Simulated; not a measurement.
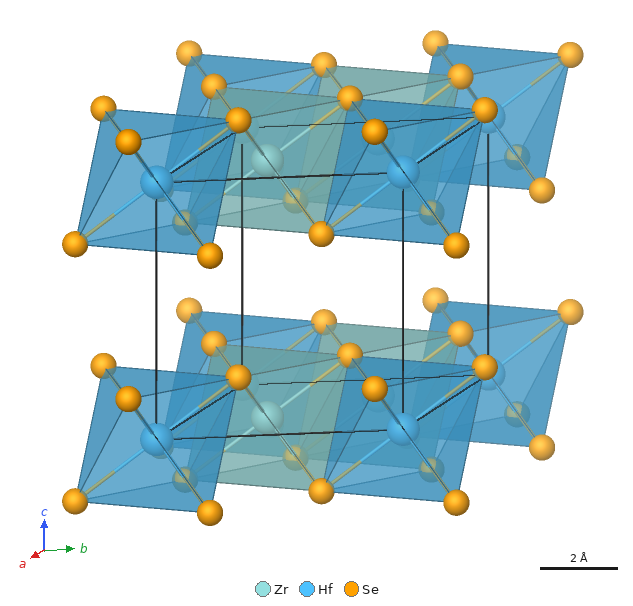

The structure above is drawn in polyhedral style and viewed slightly off an axis. The edges of the conventional unit cell are marked. A few atoms beyond the faces are included.

HfZr2Se6, space group P-31m (No. 162), a = 6.564 Å, b = 6.564 Å, c = 6.941 Å, α = 90.00°, β = 90.00°, γ = 120.00°. The initial geometry was a structure type filled with these elements by a generator (whether the compound takes this form wasn't checked). Earlier steps of the study, as a rule a relaxation of our own, may have changed the cell and positions, so they can lie some per cent off the listed ones. The program was used for an electronic-structure calculation on it.

This one geometry was computed with an electronic-structure code (DFT, plane waves, PAW) at three levels of theory: PBEsol, PBE and r2SCAN.

### Which level gives the highest pressure at this volume, and what does that say about its equilibrium volume?

Highest: PBE (0.0 GPa), which points to the largest equilibrium volume. Lowest, with the smallest volume: PBEsol (-2.6 GPa). Levels within 0.5 GPa of each other can't be told apart.

### How does the band gap change with the level of theory?

PBEsol: a gap of 0.39 eV, indirect; PBE: a gap of 0.45 eV, indirect; r2SCAN: a gap of 0.77 eV, indirect.

### Collect the results in a table.

| level | cutoff (eV) | k-mesh of the run's cell | gap (eV) | pressure (GPa) |
| --- | --- | --- | --- | --- |
| PBEsol | 420 | 6×6×6 | 0.39 | -2.6 |
| PBE | 420 | 6×6×6 | 0.45 | 0.0 |
| r2SCAN | 500 | 6×6×6 | 0.77 | -0.7 |

Gaps are taken on the k-mesh, the band path or extra points of each run.

Wall times with 9 atoms in the input: PBEsol single point, 95 s; PBE single point, 98 s; r2SCAN single point, 2.6 min. They ran on 4 threads of Arm Neoverse V1. Launch command: `dft run input.yaml --threads 4 --pin off --max-ram 8192MiB --backend cpu --events-out ev --progress --plain --runs-dir out`. The times give a sense of scale, and aren't a controlled comparison. The hosts were shared, so the times are rough. The program was a development build.
